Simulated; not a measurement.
# Molecular dynamics of CH6AlF2N (part 3 of 5)

Continued. System: CH6AlF2N. Method: UKS PBE0/STO-3G. It belongs to a series of runs on one base structure; here: dynamics from the start.

Geometry of the input (Å):
```
Al -0.7764  -0.7445  -0.7096
C  1.0166  -0.5237  0.6969
F  -0.3509  -1.1781  -2.2389
F  -1.9969  -1.5310  0.0655
H  0.2320  0.5436  0.2383
N  -0.6328  1.4419  -0.2717
H  1.8818  0.1402  0.7272
H  0.6920  -0.7052  1.7219
H  1.4336  -1.4736  0.3360
H  -0.2560  2.1032  -0.9357
H  -1.2431  1.9273  0.3701
```

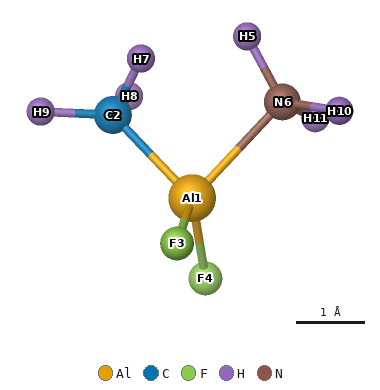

*The geometry at step 44 of the log (ball-and-stick view, seen at a tilt; atoms are numbered from 1 in the order of the input).*

### Trajectory as extended XYZ, continued
```
11
Properties=species:S:1:pos:R:3:forces:R:3 step=20 time_fs=10.0 energy=-14455.51020 temperature=1081.9
Al   -0.7622   -0.7172   -0.6803    3.4416   0.9420   1.9148
C     0.9107   -0.5353    0.6164   -0.9097  -2.9651  -0.8813
F    -0.3444   -1.1650   -2.2051   -0.4046   0.4018   0.1700
F    -1.9770   -1.5194    0.0561   -0.4190   0.3150  -0.1466
H     0.3621    1.1731    0.2760   -2.6418  -0.5190  -2.0630
N    -0.6070    1.3237   -0.3027    3.9735  -1.8053   0.8350
H     1.7032    0.2225    0.6139    0.0096   0.4101  -0.3466
H     0.6483   -0.6641    1.6738   -0.1459   0.0721  -0.0125
H     1.4685   -1.4602    0.3675    0.1132   0.2470   0.3106
H    -0.3157    2.1546   -0.8047   -0.3134   1.6803  -1.9534
H    -1.0993    1.6948    0.4771   -2.7035   1.2212   2.1732
11
Properties=species:S:1:pos:R:3:forces:R:3 step=22 time_fs=11.0 energy=-14455.49845 temperature=1072.4
Al   -0.7550   -0.7117   -0.6738    3.3151   0.6229   1.7677
C     0.8958   -0.5412    0.6034   -1.0386  -4.0481  -0.7218
F    -0.3448   -1.1627   -2.2011   -0.4159   0.4237   0.1763
F    -1.9758   -1.5175    0.0547   -0.3798   0.3739  -0.1748
H     0.3951    1.2162    0.3040   -3.4127  -0.4477  -2.7486
N    -0.6064    1.3123   -0.3078    4.6162  -0.6687   1.5934
H     1.6571    0.2192    0.5754    0.6199   0.9993  -0.2406
H     0.6401   -0.6788    1.6595   -0.2157   0.3281   0.1049
H     1.4908   -1.4636    0.4012   -0.1161   0.4626   0.0860
H    -0.3495    2.1636   -0.8278   -0.5783   0.9806  -1.3786
H    -1.1066    1.6656    0.4916   -2.3942   0.9733   1.5362
11
Properties=species:S:1:pos:R:3:forces:R:3 step=24 time_fs=12.0 energy=-14455.68604 temperature=1231.5
Al   -0.7466   -0.7059   -0.6667    3.0700   0.2081   1.5528
C     0.8801   -0.5503    0.5899   -0.7313  -4.4355  -0.4745
F    -0.3453   -1.1602   -2.1969   -0.4264   0.4506   0.1871
F    -1.9749   -1.5154    0.0533   -0.3202   0.4480  -0.2121
H     0.3958    1.2550    0.3061   -3.3251  -0.4278  -2.8291
N    -0.6027    1.3005   -0.3118    3.7160   1.4161   2.5103
H     1.6167    0.2253    0.5347    0.7493   1.1559  -0.1403
H     0.6299   -0.6904    1.6462   -0.2825   0.5655   0.1802
H     1.5119   -1.4626    0.4357   -0.2972   0.5443  -0.1687
H    -0.3889    2.1817   -0.8638   -0.8634  -0.2298  -0.4255
H    -1.1363    1.6454    0.5202   -1.2893   0.3047  -0.1802
11
Properties=species:S:1:pos:R:3:forces:R:3 step=26 time_fs=13.0 energy=-14455.92922 temperature=1438.6
Al   -0.7371   -0.7001   -0.6590    2.6979  -0.2496   1.2684
C     0.8638   -0.5630    0.5760    0.0498  -3.9227  -0.1636
F    -0.3460   -1.1575   -2.1927   -0.4334   0.4816   0.2031
F    -1.9741   -1.5131    0.0518   -0.2416   0.5349  -0.2552
H     0.3653    1.2896    0.2815   -2.3095  -0.4371  -2.2671
N    -0.5964    1.2897   -0.3140    1.6816   3.2372   2.7079
H     1.5831    0.2421    0.4926    0.3606   0.7372   0.0117
H     0.6170   -0.6966    1.6346   -0.3339   0.7590   0.1936
H     1.5303   -1.4565    0.4686   -0.3953   0.4701  -0.4286
H    -0.4364    2.1977   -0.9039   -0.9401  -1.3287   0.4573
H    -1.1784    1.6282    0.5472   -0.1361  -0.2816  -1.7277
11
Properties=species:S:1:pos:R:3:forces:R:3 step=29 time_fs=14.5 energy=-14456.07236 temperature=1559.3
Al   -0.7212   -0.6916   -0.6467    1.9488  -0.9062   0.7317
C     0.8398   -0.5876    0.5550    1.4074  -2.1031   0.3918
F    -0.3475   -1.1530   -2.1861   -0.4359   0.5315   0.2305
F    -1.9731   -1.5091    0.0492   -0.1006   0.6806  -0.3224
H     0.2861    1.3340    0.2088    1.7765  -0.2398   0.2534
N    -0.5856    1.2778   -0.3143   -3.7639   4.3253   0.5650
H     1.5373    0.2779    0.4303   -0.5009  -0.4290   0.3253
H     0.5916   -0.6919    1.6204   -0.3541   0.9099   0.0719
H     1.5508   -1.4397    0.5096   -0.3454   0.1177  -0.7287
H    -0.5239    2.1961   -0.9544   -0.6571  -2.1843   1.1934
H    -1.2416    1.5965    0.5548    1.0251  -0.7027  -2.7119
11
Properties=species:S:1:pos:R:3:forces:R:3 step=31 time_fs=15.5 energy=-14455.96909 temperature=1477.5
Al   -0.7096   -0.6862   -0.6382    1.3682  -1.2934   0.3171
C     0.8250   -0.6063    0.5413    2.0165  -0.8445   0.8353
F    -0.3488   -1.1496   -2.1816   -0.4330   0.5639   0.2457
F    -1.9725   -1.5060    0.0473   -0.0011   0.7814  -0.3645
H     0.2486    1.3605    0.1596    5.1441   0.2274   2.2991
N    -0.5811    1.2735   -0.3137   -7.7436   3.7553  -1.6420
H     1.5020    0.2983    0.3922   -0.8119  -1.0827   0.5024
H     0.5705   -0.6781    1.6120   -0.3152   0.8848  -0.0918
H     1.5603   -1.4266    0.5286   -0.2044  -0.1903  -0.8073
H    -0.5906    2.1700   -0.9748   -0.3432  -2.1071   1.1725
H    -1.2731    1.5675    0.5287    1.3237  -0.6948  -2.4665
11
Properties=species:S:1:pos:R:3:forces:R:3 step=33 time_fs=16.5 energy=-14456.13657 temperature=1619.2
Al   -0.6976   -0.6814   -0.6295    0.7396  -1.6406  -0.1375
C     0.8118   -0.6257    0.5284    2.3313   0.0972   1.3319
F    -0.3503   -1.1459   -2.1770   -0.4255   0.5918   0.2547
F    -1.9719   -1.5026    0.0452    0.0971   0.8783  -0.4008
H     0.2580    1.3891    0.1312    5.0451   0.5314   2.3478
N    -0.5817    1.2718   -0.3142   -7.7394   2.5500  -2.1345
H     1.4591    0.3085    0.3589   -0.7760  -1.4330   0.5958
H     0.5463   -0.6559    1.6027   -0.2316   0.7473  -0.2778
H     1.5678   -1.4152    0.5400   -0.0486  -0.4624  -0.7732
H    -0.6605    2.1241   -0.9843   -0.0540  -1.4175   0.6392
H    -1.2922    1.5320    0.4794    1.0622  -0.4424  -1.4455
11
Properties=species:S:1:pos:R:3:forces:R:3 step=35 time_fs=17.5 energy=-14456.41913 temperature=1852.7
Al   -0.6853   -0.6771   -0.6209    0.0737  -1.9347  -0.6195
C     0.8005   -0.6451    0.5164    2.4339   0.5945   1.8501
F    -0.3520   -1.1420   -2.1722   -0.4123   0.6123   0.2537
F    -1.9712   -1.4986    0.0430    0.1895   0.9656  -0.4285
H     0.3134    1.4224    0.1240    1.3407   0.2911   0.6405
N    -0.5875    1.2718   -0.3161   -3.2992   1.1734  -1.1734
H     1.4090    0.3053    0.3312   -0.4203  -1.4157   0.5777
H     0.5200   -0.6267    1.5907   -0.1127   0.5057  -0.4266
H     1.5748   -1.4083    0.5440    0.0414  -0.6248  -0.6469
H    -0.7310    2.0650   -0.9880    0.1208  -0.1906  -0.4074
H    -1.3016    1.4924    0.4168    0.0444   0.0231   0.3802
11
Properties=species:S:1:pos:R:3:forces:R:3 step=38 time_fs=19.0 energy=-14456.06240 temperature=1555.3
Al   -0.6668   -0.6720   -0.6084   -0.9454  -2.2873  -1.3325
C     0.7872   -0.6732    0.5015    2.3877   0.4893   2.5708
F    -0.3550   -1.1354   -2.1649   -0.3831   0.6307   0.2239
F    -1.9701   -1.4918    0.0391    0.3054   1.0739  -0.4539
H     0.4104    1.4764    0.1209   -3.2027  -0.2189  -1.1314
N    -0.5993    1.2731   -0.3204    3.0566  -0.4522  -0.6233
H     1.3283    0.2765    0.2996    0.4922  -0.6654   0.3134
H     0.4789   -0.5747    1.5650    0.0890   0.0098  -0.4552
H     1.5859   -1.4090    0.5391   -0.0510  -0.6050  -0.3627
H    -0.8346    1.9768   -1.0045    0.1889   1.4013  -1.9442
H    -1.3198    1.4349    0.3363   -1.9375   0.6239   3.1951
11
Properties=species:S:1:pos:R:3:forces:R:3 step=40 time_fs=20.0 energy=-14455.78970 temperature=1323.0
Al   -0.6549   -0.6697   -0.6007   -1.5954  -2.5093  -1.7572
C     0.7807   -0.6915    0.4940    2.3372   0.0530   2.9277
F    -0.3572   -1.1307   -2.1598   -0.3594   0.6368   0.1776
F    -1.9691   -1.4866    0.0363    0.3583   1.1310  -0.4617
H     0.4428    1.5105    0.1076   -4.2619  -0.3308  -1.3994
N    -0.6053    1.2737   -0.3238    3.5788  -0.2098  -0.5271
H     1.2790    0.2483    0.2826    1.1634   0.1452   0.0229
H     0.4523   -0.5392    1.5425    0.2097  -0.3440  -0.2991
H     1.5929   -1.4167    0.5310   -0.2314  -0.4711  -0.1545
H    -0.9014    1.9323   -1.0363    0.4331   1.2731  -1.7606
H    -1.3517    1.4031    0.3165   -1.6324   0.6258   3.2314
11
Properties=species:S:1:pos:R:3:forces:R:3 step=42 time_fs=21.0 energy=-14455.74078 temperature=1277.6
Al   -0.6436   -0.6682   -0.5936   -2.1852  -2.7203  -2.1120
C     0.7761   -0.7097    0.4888    2.3667  -0.2830   3.0914
F    -0.3597   -1.1256   -2.1546   -0.3328   0.6383   0.1067
F    -1.9680   -1.4808    0.0332    0.3882   1.1752  -0.4619
H     0.4350    1.5415    0.0811   -4.1732  -0.2467  -1.2330
N    -0.6089    1.2742   -0.3275    1.2184   0.6604  -0.4195
H     1.2408    0.2214    0.2658    1.6870   0.8254  -0.2483
H     0.4277   -0.5070    1.5172    0.3088  -0.6541  -0.0168
H     1.5976   -1.4290    0.5215   -0.4093  -0.3309   0.0488
H    -0.9638    1.8996   -1.0844    0.9847   0.4316  -0.5531
H    -1.3983    1.3772    0.3267    0.1467   0.5041   1.7976
11
Properties=species:S:1:pos:R:3:forces:R:3 step=44 time_fs=22.0 energy=-14455.72133 temperature=1259.8
Al   -0.6330   -0.6677   -0.5872   -2.6812  -2.8759  -2.3799
C     0.7734   -0.7281    0.4862    2.5469  -0.1156   2.9866
F    -0.3622   -1.1202   -2.1494   -0.3030   0.6333   0.0112
F    -1.9667   -1.4744    0.0299    0.3957   1.2031  -0.4519
H     0.3880    1.5703    0.0430   -2.9466   0.0882  -0.6869
N    -0.6117    1.2751   -0.3316   -2.3005   1.0980  -0.7020
H     1.2186    0.2021    0.2467    1.8874   0.9830  -0.3675
H     0.4060   -0.4811    1.4918    0.3932  -0.8757   0.3320
H     1.5984   -1.4445    0.5124   -0.4972  -0.2583   0.2384
H    -1.0167    1.8710   -1.1376    1.5668  -0.3568   0.8286
H    -1.4435    1.3562    0.3540    1.9387   0.4767   0.1912
11
Properties=species:S:1:pos:R:3:forces:R:3 step=46 time_fs=23.0 energy=-14455.63146 temperature=1182.5
Al   -0.6234   -0.6682   -0.5817   -3.0395  -2.9389  -2.5454
C     0.7727   -0.7466    0.4859    2.8424   0.6532   2.6213
F    -0.3650   -1.1145   -2.1442   -0.2701   0.6192  -0.1095
F    -1.9651   -1.4674    0.0263    0.3796   1.2098  -0.4287
H     0.3135    1.6002   -0.0014   -0.3425   0.8571   0.2812
N    -0.6161    1.2768   -0.3362   -6.1314   0.5767  -1.4719
H     1.2142    0.1918    0.2243    1.7201   0.5187  -0.2608
H     0.3881   -0.4634    1.4695    0.4794  -0.9886   0.6595
H     1.5946   -1.4625    0.5056   -0.4542  -0.2896   0.4044
H    -1.0549    1.8393   -1.1832    1.8809  -0.7484   1.7718
H    -1.4707    1.3399    0.3834    2.9351   0.5306  -0.9219
11
Properties=species:S:1:pos:R:3:forces:R:3 step=49 time_fs=24.5 energy=-14455.52357 temperature=1096.1
Al   -0.6110   -0.6709   -0.5751   -3.2450  -2.8648  -2.5677
C     0.7761   -0.7731    0.4893    3.2013   2.1861   1.8711
F    -0.3693   -1.1054   -2.1365   -0.2143   0.5773  -0.3412
F    -1.9625   -1.4557    0.0206    0.3053   1.1699  -0.3670
H     0.2063    1.6644   -0.0595    3.8760   2.4539   1.6367
N    -0.6313    1.2797   -0.3452   -9.7243  -1.4977  -2.3830
H     1.2371    0.1831    0.1870    1.0795  -0.6484   0.1988
H     0.3702   -0.4546    1.4486    0.6367  -0.9805   0.9415
H     1.5813   -1.4952    0.5030   -0.2117  -0.4854   0.5781
H    -1.0790    1.7786   -1.2194    1.5263  -0.5636   1.9158
H    -1.4591    1.3251    0.4099    2.7702   0.6533  -1.4831
11
Properties=species:S:1:pos:R:3:forces:R:3 step=51 time_fs=25.5 energy=-14455.82156 temperature=1345.8
Al   -0.6042   -0.6740   -0.5719   -3.1638  -2.7374  -2.4188
C     0.7816   -0.7887    0.4935    3.2678   2.8723   1.4529
F    -0.3724   -1.0989   -2.1316   -0.1716   0.5335  -0.5315
F    -1.9605   -1.4472    0.0166    0.2175   1.1055  -0.3083
H     0.1741    1.7336   -0.0809    3.0451   1.9671   1.1977
N    -0.6493    1.2806   -0.3531   -6.6956  -1.8172  -1.5105
H     1.2662    0.1712    0.1638    0.6457  -1.2167   0.5396
H     0.3656   -0.4605    1.4455    0.7533  -0.8950   0.9445
H     1.5695   -1.5224    0.5080   -0.0601  -0.6130   0.6244
H    -1.0763    1.7312   -1.2208    0.6400   0.0584   0.9767
H    -1.4180    1.3229    0.4106    1.5218   0.7424  -0.9665
11
Properties=species:S:1:pos:R:3:forces:R:3 step=53 time_fs=26.5 energy=-14456.07308 temperature=1556.6
Al   -0.5986   -0.6781   -0.5695   -2.9395  -2.5596  -2.1395
C     0.7896   -0.8020    0.4989    3.2152   3.0322   1.1929
F    -0.3755   -1.0921   -2.1270   -0.1243   0.4786  -0.7482
F    -1.9584   -1.4381    0.0124    0.0961   1.0122  -0.2369
H     0.1699    1.8206   -0.0912    0.2418   0.0357   0.0929
N    -0.6718    1.2803   -0.3620   -0.5096  -0.9667  -0.1014
H     1.3015    0.1479    0.1458    0.3335  -1.4179   0.8049
H     0.3683   -0.4750    1.4513    0.8577  -0.7659   0.8196
H     1.5570   -1.5555    0.5189   -0.0276  -0.6366   0.6048
H    -1.0678    1.6845   -1.2134   -0.6194   0.9537  -0.7134
H    -1.3629    1.3279    0.4027   -0.5240   0.8343   0.4243
11
Properties=species:S:1:pos:R:3:forces:R:3 step=55 time_fs=27.5 energy=-14455.95823 temperature=1465.4
Al   -0.5939   -0.6831   -0.5679   -2.6043  -2.3263  -1.7436
C     0.8002   -0.8130    0.5053    3.0582   2.6117   1.1102
F    -0.3787   -1.0851   -2.1227   -0.0733   0.4150  -0.9850
F    -1.9563   -1.4285    0.0080   -0.0578   0.8934  -0.1534
H     0.1686    1.9082   -0.1005   -1.7583  -1.7605  -0.7347
N    -0.6947    1.2793   -0.3710    4.6834  -0.0951   0.5849
H     1.3401    0.1112    0.1354    0.2029  -1.2311   0.9449
H     0.3791   -0.4967    1.4650    0.9282  -0.5972   0.6116
H     1.5442   -1.5946    0.5355   -0.1442  -0.5073   0.5157
H    -1.0651    1.6469   -1.2128   -1.7136   1.6704  -2.2537
H    -1.3128    1.3408    0.3990   -2.5212   0.9271   2.1030
11
Properties=species:S:1:pos:R:3:forces:R:3 step=57 time_fs=28.5 energy=-14455.90728 temperature=1425.2
Al   -0.5903   -0.6890   -0.5669   -2.1766  -2.0378  -1.2587
C     0.8133   -0.8218    0.5125    2.7493   1.6780   1.1949
F    -0.3819   -1.0779   -2.1189   -0.0195   0.3454  -1.2335
F    -1.9542   -1.4185    0.0036   -0.2413   0.7529  -0.0582
H     0.1512    1.9794   -0.1165   -2.4528  -2.7515  -1.1137
N    -0.7146    1.2782   -0.3797    6.3825   0.7699   0.6343
H     1.3808    0.0630    0.1339    0.2891  -0.7097   0.9329
H     0.3988   -0.5241    1.4845    0.9479  -0.3892   0.3722
H     1.5299   -1.6384    0.5570   -0.3535  -0.2492   0.3604
H    -1.0783    1.6247   -1.2327   -2.0139   1.6697  -2.2150
H    -1.2859    1.3625    0.4146   -3.1111   0.9216   2.3844
11
Properties=species:S:1:pos:R:3:forces:R:3 step=60 time_fs=30.0 energy=-14456.29097 temperature=1748.5
Al   -0.5861   -0.6990   -0.5662   -1.3873  -1.5205  -0.4465
C     0.8369   -0.8329    0.5253    1.9058  -0.1761   1.4976
F    -0.3868   -1.0668   -2.1145    0.0624   0.2387  -1.5980
F    -1.9513   -1.4027   -0.0030   -0.5578   0.5127   0.1036
H     0.0825    2.0368   -0.1604   -1.8375  -2.8254  -1.0879
N    -0.7366    1.2779   -0.3918    3.4741   2.1594   0.7434
H     1.4481   -0.0198    0.1478    0.7579   0.3689   0.6712
H     0.4452   -0.5715    1.5198    0.8610  -0.0169   0.0636
H     1.5016   -1.7078    0.5952   -0.6163   0.1858   0.0352
H    -1.1321    1.6191   -1.2960   -1.1395   0.6491   0.4556
H    -1.2974    1.4106    0.4739   -1.5229   0.4244  -0.4377
11
Properties=species:S:1:pos:R:3:forces:R:3 step=62 time_fs=31.0 energy=-14456.45504 temperature=1889.5
Al   -0.5840   -0.7065   -0.5660   -0.7881  -1.1291   0.0913
C     0.8547   -0.8403    0.5353    1.2437  -1.1506   1.6060
F    -0.3900   -1.0593   -2.1125    0.1150   0.1715  -1.8112
F    -1.9498   -1.3919   -0.0074   -0.7863   0.3412   0.2208
H     0.0139    2.0413   -0.2028   -0.4990  -1.8741  -0.7513
N    -0.7480    1.2794   -0.3993    0.3355   2.2542   0.6104
H     1.5013   -0.0721    0.1656    1.0538   0.8763   0.4782
H     0.4865   -0.6038    1.5445    0.7231   0.2467  -0.0497
H     1.4758   -1.7524    0.6214   -0.6429   0.3688  -0.2042
H    -1.1830    1.6246   -1.3369   -0.3908  -0.0257   2.0751
H    -1.3259    1.4485    0.5128   -0.3640  -0.0791  -2.2655
11
Properties=species:S:1:pos:R:3:forces:R:3 step=64 time_fs=32.0 energy=-14456.46499 temperature=1899.6
Al   -0.5822   -0.7143   -0.5658   -0.1518  -0.7051   0.5828
C     0.8734   -0.8485    0.5465    0.7981  -1.5066   1.4641
F    -0.3931   -1.0516   -2.1114    0.1632   0.1097  -1.9823
F    -1.9486   -1.3809   -0.0116   -1.0231   0.1676   0.3425
H    -0.0590    2.0286   -0.2522    1.5640   0.0193  -0.2345
N    -0.7592    1.2823   -0.4064   -2.9536   1.1228   0.2032
H     1.5644   -0.1164    0.1880    1.0271   0.8970   0.4168
H     0.5347   -0.6338    1.5688    0.5323   0.4915  -0.0717
H     1.4438   -1.7935    0.6458   -0.5270   0.4034  -0.4243
H    -1.2377    1.6301   -1.3585    0.1716  -0.4876   2.8854
H    -1.3580    1.4857    0.5305    0.3993  -0.5120  -3.1819
11
Properties=species:S:1:pos:R:3:forces:R:3 step=66 time_fs=33.0 energy=-14456.45325 temperature=1893.4
Al   -0.5804   -0.7224   -0.5653    0.4987  -0.2691   1.0006
C     0.8929   -0.8579    0.5589    0.7093  -1.2349   1.0913
F    -0.3962   -1.0439   -2.1114    0.2043   0.0555  -2.0982
F    -1.9479   -1.3698   -0.0157   -1.2614  -0.0008   0.4647
H    -0.1169    2.0162   -0.3039    3.5824   2.1278   0.1850
N    -0.7723    1.2860   -0.4133   -5.5646  -0.6079  -0.1580
H     1.6370   -0.1524    0.2145    0.5717   0.4490   0.4871
H     0.5881   -0.6591    1.5925    0.3117   0.6849  -0.0319
H     1.4069   -1.8309    0.6661   -0.3037   0.2992  -0.5967
H    -1.2910    1.6310   -1.3529    0.4630  -0.7228   2.8980
H    -1.3866    1.5181    0.5183    0.7887  -0.7810  -3.2419
11
Properties=species:S:1:pos:R:3:forces:R:3 step=68 time_fs=34.0 energy=-14456.66614 temperature=2075.0
Al   -0.5785   -0.7305   -0.5645    1.1313   0.1485   1.3282
C     0.9129   -0.8683    0.5722    0.8589  -0.6431   0.6732
F    -0.3991   -1.0361   -2.1124    0.2365   0.0117  -2.1482
F    -1.9479   -1.3587   -0.0196   -1.4887  -0.1560   0.5814
H    -0.1417    2.0230   -0.3541    3.8412   2.4821   0.2329
N    -0.7892    1.2894   -0.4203   -5.6790  -1.0665  -0.1988
H     1.7150   -0.1841    0.2456   -0.1370  -0.1850   0.5607
H     0.6443   -0.6778    1.6158    0.0910   0.7942   0.0061
H     1.3671   -1.8655    0.6807   -0.0411   0.1241  -0.7008
H    -1.3401    1.6251   -1.3200    0.4128  -0.6982   2.1276
H    -1.4079    1.5432    0.4756    0.7741  -0.8120  -2.4623
```

The PBE0/STO-3G dynamics run behind this (11 atoms in its input) took 8 min on one thread of Arm Neoverse V1, with a peak memory of 0.13 GiB. Command: `dft run input.yaml --threads 1 --pin off --max-ram 2048MiB --backend cpu --events-out ev --progress --plain --runs-dir out`. The host was shared, so the time is rough. The program was a development build.
